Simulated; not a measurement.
Run report: BH$_{3}$Cl$_{2}$, geometry relaxation

The run: geometry relaxation of BH$_{3}$Cl$_{2}$. Method and program: RKS PBE-D4/def2-SVP.

The input holds or restrains some coordinates. It belongs to a series of runs on one base structure; here: pulled along the bonds that form and break, towards end A. Figures and captions count atoms from 1; the log counts them from 0 in places.

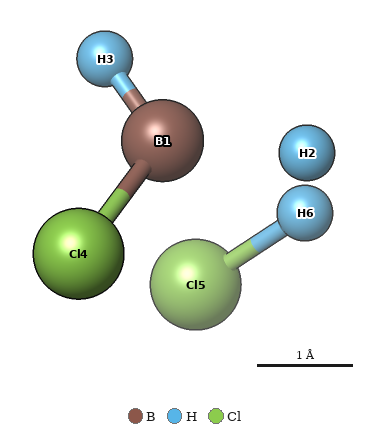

Fig. 1: The structure as given in the input (ball-and-stick view, seen at a tilt; atoms are numbered from 1 in the order of the input). Bond lengths as drawn: B–Cl 1.86 Å, B–H 1.19 Å and Cl–H 1.53 Å.

Key numbers

| quantity | value |
| --- | --- |
| outcome | converged under the restraints of the input |
| total energy | −25750.8912 eV |
| mean-field energy | −25750.7968 eV |
| largest force (length of the vector) at the end, held atoms and coordinates included | 0.984 eV/Å |
| hardware | 1 thread of Arm Neoverse V2, 24 GiB of memory available, shared host |
| wall time | 9 s |
| peak memory | 0.11 GiB |

Input file
```yaml
crystal:
  periodic: [false, false, false]
  atoms:
    - { symbol: B, position_ang: [0.0, 0.0, 0.0] }
    - { symbol: H, position_ang: [0.0, 0.0, 1.54] }
    - { symbol: H, position_ang: [1.0305, 0.0, -0.595] }
    - { symbol: Cl, position_ang: [-1.6108, 0.0, -0.93] }
    - { symbol: Cl, position_ang: [-0.2766, -2.0311, 0.6811] }
    - { symbol: H, position_ang: [-0.1183, -0.8687, 1.6586] }
basis:
  gaussian: { orbitals: def2-SVP }
hamiltonian:
  xc: pbe
  dispersion: d4
relax:
  f_tol: 0.15
  max_steps: 25
  restrain:
    - { distance: [0, 4], at: 3.06, k: 30.0 }
    - { distance: [5, 1], at: 1.86, k: 30.0 }
    - { distance: [0, 1], at: 1.19, k: 30.0 }
    - { distance: [5, 4], at: 1.37, k: 30.0 }
```

Launched with:
```bash
dft run input.yaml --threads 1 --pin off --max-ram 2048MiB --backend cpu --events-out ev --progress --plain --runs-dir out
```

Log
```
The last accepted step is kept in [file] (removed where the run ends without a failure and the disk answers)
Engine: dft, aarch64-unknown-linux-gnu
Functional definition: PBE
  parameter kappa = 0.804
  parameter beta = 0.06672455060314922
  exchange = pbe_x(kappa = kappa, mu = beta*pi^2/3)
  correlation = pbe_c(beta = beta)
718 factors; their error is unknown
mean field evaluation 1: about -25748.2230 eV, gradient 1.5e1 eV
mean field evaluation 2: about -25747.5469 eV, gradient 2.1e1 eV
mean field evaluation 4: about -25749.0200 eV, gradient 1.2e0 eV
mean field evaluation 8: about -25749.0302 eV, gradient 2.0e-2 eV
mean field evaluation 16: about -25748.9964 eV, gradient 5.3e-5 eV
mean field -25748.99637817 eV, -946.2581636012 hartree, gradient 5.3e-5 eV, S^2 0.000000; 0 other end points of the search recorded, 0 dependent functions left out
the calculation of the forces begins
reference -25748.99640406 eV, -946.2581645526 hartree; 21, 21 occupied and 44, 44 virtual orbitals, 718 factors
relax step   1: F+E_penalty+E_count = -25749.11468774 eV  Δ(F+E_penalty+E_count) = +0.000e0 eV  max|allowed force component| = 3.560e0 eV/Å  E_restraint = 28.62422012 eV  max|allowed force component, restraints' pulls added| = 3.365e1 eV/Å  Δτ_max = 0.0000 Å  (24 SCF iters, accepted)
  distance B 0 - Cl 4 = 2.1600 Å
  distance H 5 - H 1 = 0.8847 Å
  distance B 0 - H 1 = 1.5400 Å
  distance H 5 - Cl 4 = 1.5270 Å
these checks for a lower state are left out or cut short: starts, cluster_reference, orbital_swaps, neighbouring_geometries, increment
718 factors; their error is unknown
mean field -25749.67255845 eV, -946.2830127682 hartree, gradient 1.5e-5 eV, S^2 0.000000; 0 other end points of the search recorded, 0 dependent functions left out
the calculation of the forces begins
reference -25749.67258491 eV, -946.2830137407 hartree; 21, 21 occupied and 44, 44 virtual orbitals, 718 factors
relax step   2: F+E_penalty+E_count = -25749.78910611 eV  Δ(F+E_penalty+E_count) = -6.744e-1 eV  max|allowed force component| = 2.019e0 eV/Å  E_restraint = 13.07767322 eV  max|allowed force component, restraints' pulls added| = 2.261e1 eV/Å  Δτ_max = 0.1900 Å  (32 SCF iters, accepted)
  distance B 0 - Cl 4 = 2.4309 Å
  distance H 5 - H 1 = 1.2223 Å
  distance B 0 - H 1 = 1.4308 Å
  distance H 5 - Cl 4 = 1.4767 Å
these checks for a lower state are left out or cut short: starts, cluster_reference, orbital_swaps, neighbouring_geometries, increment
718 factors; their error is unknown
mean field evaluation 32: about -25750.1847 eV, gradient 2.3e-5 eV
mean field -25750.18466011 eV, -946.3018321568 hartree, gradient 2.3e-5 eV, S^2 0.000000; 0 other end points of the search recorded, 0 dependent functions left out
the calculation of the forces begins
reference -25750.18468746 eV, -946.3018331620 hartree; 21, 21 occupied and 44, 44 virtual orbitals, 718 factors
relax step   3: F+E_penalty+E_count = -25750.29365122 eV  Δ(F+E_penalty+E_count) = -5.045e-1 eV  max|allowed force component| = 1.916e0 eV/Å  E_restraint = 3.02746735 eV  max|allowed force component, restraints' pulls added| = 1.010e1 eV/Å  Δτ_max = 0.1937 Å  (30 SCF iters, accepted)
  distance B 0 - Cl 4 = 2.7238 Å
  distance H 5 - H 1 = 1.5786 Å
  distance B 0 - H 1 = 1.2863 Å
  distance H 5 - Cl 4 = 1.3888 Å
these checks for a lower state are left out or cut short: starts, cluster_reference, orbital_swaps, neighbouring_geometries, increment
718 factors; their error is unknown
mean field -25750.49512486 eV, -946.3132415261 hartree, gradient 5.6e-6 eV, S^2 0.000000; 0 other end points of the search recorded, 0 dependent functions left out
the calculation of the forces begins
reference -25750.49515289 eV, -946.3132425561 hartree; 21, 21 occupied and 44, 44 virtual orbitals, 718 factors
relax step   4: F+E_penalty+E_count = -25750.59837250 eV  Δ(F+E_penalty+E_count) = -3.047e-1 eV  max|allowed force component| = 2.270e0 eV/Å  E_restraint = 0.09622894 eV  max|allowed force component, restraints' pulls added| = 2.249e0 eV/Å  Δτ_max = 0.1943 Å  (27 SCF iters, accepted)
  distance B 0 - Cl 4 = 2.9865 Å
  distance H 5 - H 1 = 1.8551 Å
  distance B 0 - H 1 = 1.1942 Å
  distance H 5 - Cl 4 = 1.3389 Å
these checks for a lower state are left out or cut short: starts, cluster_reference, orbital_swaps, neighbouring_geometries, increment
718 factors; their error is unknown
mean field -25750.75578124 eV, -946.3228204713 hartree, gradient 7.1e-5 eV, S^2 0.000000; 0 other end points of the search recorded, 0 dependent functions left out
the calculation of the forces begins
reference -25750.75580859 eV, -946.3228214764 hartree; 21, 21 occupied and 44, 44 virtual orbitals, 718 factors
relax step   5: F+E_penalty+E_count = -25750.85434000 eV  Δ(F+E_penalty+E_count) = -2.560e-1 eV  max|allowed force component| = 1.077e0 eV/Å  E_restraint = 0.02058332 eV  max|allowed force component, restraints' pulls added| = 9.131e-1 eV/Å  Δτ_max = 0.2000 Å  (29 SCF iters, accepted)
  distance B 0 - Cl 4 = 3.0310 Å
  distance H 5 - H 1 = 1.8617 Å
  distance B 0 - H 1 = 1.2020 Å
  distance H 5 - Cl 4 = 1.3504 Å
these checks for a lower state are left out or cut short: starts, cluster_reference, orbital_swaps, neighbouring_geometries, increment
718 factors; their error is unknown
mean field -25750.79621767 eV, -946.3243064829 hartree, gradient 1.1e-5 eV, S^2 0.000000; 0 other end points of the search recorded, 0 dependent functions left out
the calculation of the forces begins
reference -25750.79624528 eV, -946.3243074973 hartree; 21, 21 occupied and 44, 44 virtual orbitals, 718 factors
relax step   6: F+E_penalty+E_count = -25750.89063312 eV  Δ(F+E_penalty+E_count) = -3.629e-2 eV  max|allowed force component| = 8.907e-1 eV/Å  E_restraint = 0.01602819 eV  max|allowed force component, restraints' pulls added| = 1.883e-1 eV/Å  Δτ_max = 0.2000 Å  (26 SCF iters, accepted)
  distance B 0 - Cl 4 = 3.0595 Å
  distance H 5 - H 1 = 1.8608 Å
  distance B 0 - H 1 = 1.2035 Å
  distance H 5 - Cl 4 = 1.3402 Å
these checks for a lower state are left out or cut short: starts, cluster_reference, orbital_swaps, neighbouring_geometries, increment
718 factors; their error is unknown
mean field -25750.79680193 eV, -946.3243279541 hartree, gradient 6.6e-5 eV, S^2 0.000000; 0 other end points of the search recorded, 0 dependent functions left out
the calculation of the forces begins
reference -25750.79682950 eV, -946.3243289672 hartree; 21, 21 occupied and 44, 44 virtual orbitals, 718 factors
relax step   7: F+E_penalty+E_count = -25750.89116197 eV  Δ(F+E_penalty+E_count) = -5.289e-4 eV  max|allowed force component| = 9.004e-1 eV/Å  E_restraint = 0.01519787 eV  max|allowed force component, restraints' pulls added| = 1.260e-1 eV/Å  Δτ_max = 0.0541 Å  (22 SCF iters, accepted)
  distance B 0 - Cl 4 = 3.0580 Å
  distance H 5 - H 1 = 1.8643 Å
  distance B 0 - H 1 = 1.2023 Å
  distance H 5 - Cl 4 = 1.3410 Å
718 factors; their error is unknown
mean field evaluation 64: about -25750.8278 eV, gradient 3.5e-1 eV
```

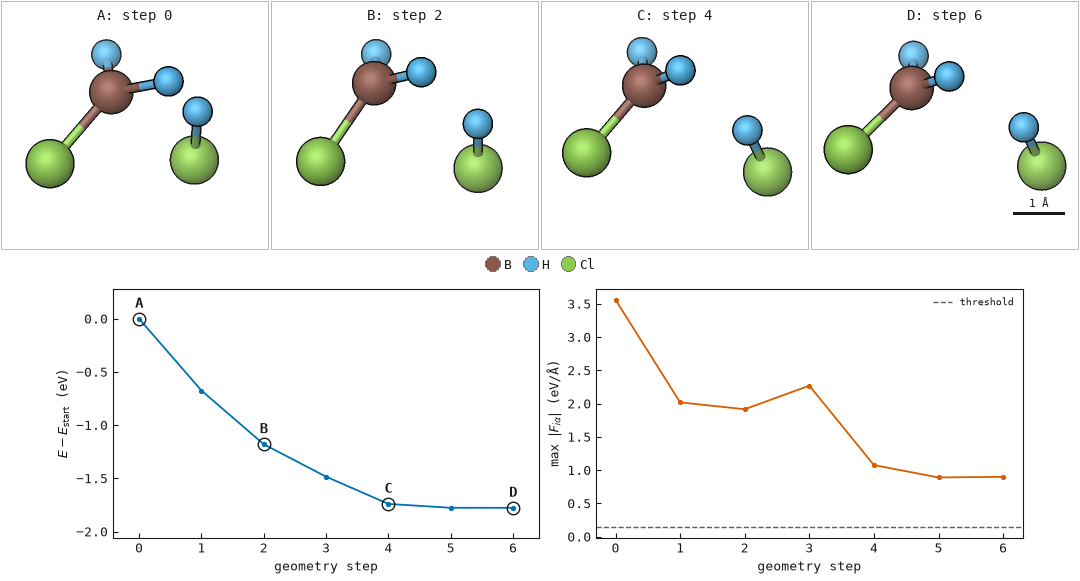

Fig. 2: Frames of the restrained relaxation (ball-and-stick view, seen at a tilt) above the curves, on which the letters mark them (the first geometry is step 0 here and step 1 in the log).

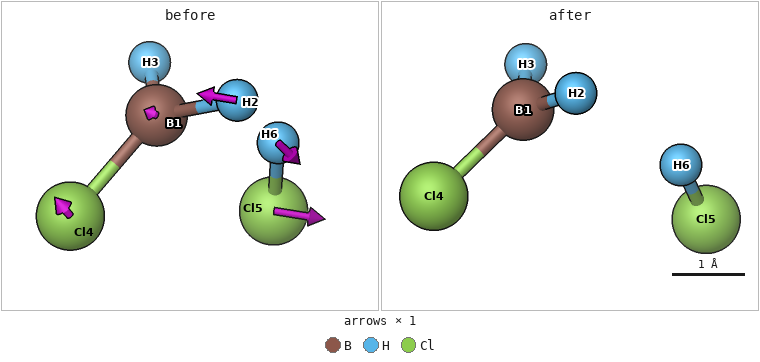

Fig. 3: Before (left) and after (right) the restrained relaxation, at one scale (ball-and-stick view, seen at a tilt). The pink arrows give the displacements, at true length. Over 6 geometry steps the energy falls by 1.776 eV. Largest force component: 3.6 eV/Å at the start, 0.9 eV/Å at the end. The atom that moves furthest after the best rigid fit is Cl5 (0.75 Å). By element the largest moves are Cl 0.75 Å, H 0.58 Å, B 0.24 Å. Distances before and after: B1–H2 1.540 → 1.202 Å, Cl5–H6 1.527 → 1.341 Å, B1–Cl4 1.860 → 1.750 Å, B1–H3 1.190 → 1.208 Å. New bonds form: B1–H2 (1.54 → 1.20 Å). Among the angles that change: H2–B1–H3 120.0° → 122.6°, H2–B1–Cl4 120.0° → 117.7°. (Atoms are counted from 1 in the order of the input.)

```
mean field -25750.79680193 eV, -946.3243279541 hartree, gradient 6.6e-5 eV, S^2 0.000000; 1 other end points of the search recorded, 0 dependent functions left out
the calculation of the forces begins
reference -25750.79682950 eV, -946.3243289672 hartree; 21, 21 occupied and 44, 44 virtual orbitals, 718 factors
Total energy: -25750.89118954 eV, -946.3277966347 hartree
Atom 0 at    -0.045934     0.233656    -0.030847 Å, force    -0.108952    -0.097718    -0.420755 eV/Å
Atom 1 at    -0.105793     0.403723     1.157848 Å, force    -0.043697     0.092990     0.376457 eV/Å
Atom 2 at     0.993842     0.019589    -0.606506 Å, force     0.021836     0.002364    -0.032112 eV/Å
Atom 3 at    -1.519145     0.430247    -0.955519 Å, force     0.125972    -0.002552     0.080676 eV/Å
Atom 4 at    -0.133770    -2.601330     1.112197 Å, force    -0.018779     0.900412     0.397128 eV/Å
Atom 5 at    -0.164401    -1.385685     1.677527 Å, force     0.023620    -0.895496    -0.401394 eV/Å
Dipole moment:     0.032226     0.152581     0.157691 e Å
```

Trajectory as extended XYZ (Å, eV, eV/Å), 7 frames, from step=1 to step=7
```
6
Properties=species:S:1:pos:R:3:forces:R:3 step=1 energy=-25749.11469
B     0.0000    0.0000    0.0000   -2.4631  -2.2350   0.7673
H     0.0000    0.0000    1.5400    0.3512   3.5601  -1.2827
H     1.0305    0.0000   -0.5950    0.5486   0.5706   0.2269
Cl   -1.6108    0.0000   -0.9300    1.2952   1.2446   0.8044
Cl   -0.2766   -2.0311    0.6811    0.4528  -1.8062  -0.0811
H    -0.1183   -0.8687    1.6586   -0.1847  -1.3342  -0.4349
6
Properties=species:S:1:pos:R:3:forces:R:3 step=2 energy=-25749.78911
B     0.0004    0.1227    0.0185   -1.7705  -1.5302   1.0311
H     0.0210    0.1653    1.4485   -0.0993   1.2162  -2.0191
H     1.0333    0.0072   -0.5910    0.1636   0.4293   0.1358
Cl   -1.5992    0.0125   -0.9222    1.4165   1.0632   0.9213
Cl   -0.2907   -2.1791    0.7439    0.5150   0.2563   1.3589
H    -0.1400   -1.0283    1.6569   -0.2254  -1.4347  -1.4280
6
Properties=species:S:1:pos:R:3:forces:R:3 step=3 energy=-25750.29365
B     0.0049    0.2783    0.0356   -1.0612  -1.9159  -0.1786
H     0.0324    0.3108    1.3212   -0.2711   0.8609  -1.2118
H     1.0304    0.0115   -0.5899   -0.2776   0.6826   0.1868
Cl   -1.5776    0.0264   -0.9073    1.4419   1.0859   0.9648
Cl   -0.2997   -2.3106    0.8254    0.3912   0.7756   1.3482
H    -0.1656   -1.2161    1.6697   -0.2231  -1.4891  -1.1093
6
Properties=species:S:1:pos:R:3:forces:R:3 step=4 energy=-25750.59837
B     0.0316    0.3477   -0.0082   -2.2703  -1.3936  -0.2724
H     0.0097    0.4023    1.1845   -0.1384   0.7048   0.4927
H     0.9918    0.0751   -0.5853    1.3513   0.2222  -0.8919
Cl   -1.5318    0.1062   -0.8880    0.9745   0.7438   0.5347
Cl   -0.2959   -2.4634    0.9455    0.2017   0.5911   0.7055
H    -0.1805   -1.3677    1.7063   -0.1188  -0.8683  -0.5685
6
Properties=species:S:1:pos:R:3:forces:R:3 step=5 energy=-25750.85434
B    -0.0067    0.2273    0.0002   -0.3660   0.0303  -0.2853
H    -0.0122    0.4660    1.1782   -0.1219  -0.0062   0.4356
H     1.0107    0.1101   -0.6032    0.4288  -0.1114  -0.2659
Cl   -1.5178    0.2346   -0.8733    0.0066   0.0728   0.0414
Cl   -0.2281   -2.5968    1.0782    0.0578   1.0766   0.4257
H    -0.2210   -1.3410    1.5747   -0.0055  -1.0621  -0.3515
6
Properties=species:S:1:pos:R:3:forces:R:3 step=6 energy=-25750.89063
B    -0.0410    0.2290   -0.0272   -0.1498  -0.0366  -0.4165
H    -0.0875    0.4155    1.1609   -0.0592   0.0570   0.3603
H     0.9967    0.0158   -0.6059    0.0140  -0.0147  -0.0562
Cl   -1.5254    0.4232   -0.9394    0.1883  -0.0239   0.1070
Cl   -0.1106   -2.6063    1.1204   -0.0724   0.8907   0.3505
H    -0.2073   -1.3771    1.6458    0.0791  -0.8726  -0.3450
6
Properties=species:S:1:pos:R:3:forces:R:3 step=7 energy=-25750.89116
B    -0.0459    0.2337   -0.0308   -0.1090  -0.0977  -0.4208
H    -0.1058    0.4037    1.1578   -0.0437   0.0930   0.3765
H     0.9938    0.0196   -0.6065    0.0218   0.0024  -0.0321
Cl   -1.5191    0.4302   -0.9555    0.1260  -0.0026   0.0807
Cl   -0.1338   -2.6013    1.1122   -0.0188   0.9004   0.3971
H    -0.1644   -1.3857    1.6775    0.0236  -0.8955  -0.4014
```
